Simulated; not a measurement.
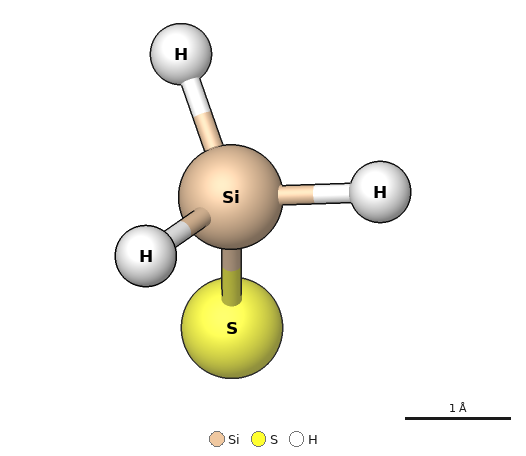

Source: calculation with the program.

The picture shows a molecular structure as a ball-and-stick model.

State: neutral, doublet.

Describe the molecule.

Formula H₃SSi. SMILES: `[SiH3][S]`. Among its groups: Si–H bond. It is an open-shell species. Coordination: 1 Si tetrahedral.

Cost: the PBE0-D4/def2-TZVP relaxation behind this (5 atoms in its input) took 37 s of wall time on 2 threads of AMD EPYC 7R13. The host was shared with other jobs. The program was a development build.
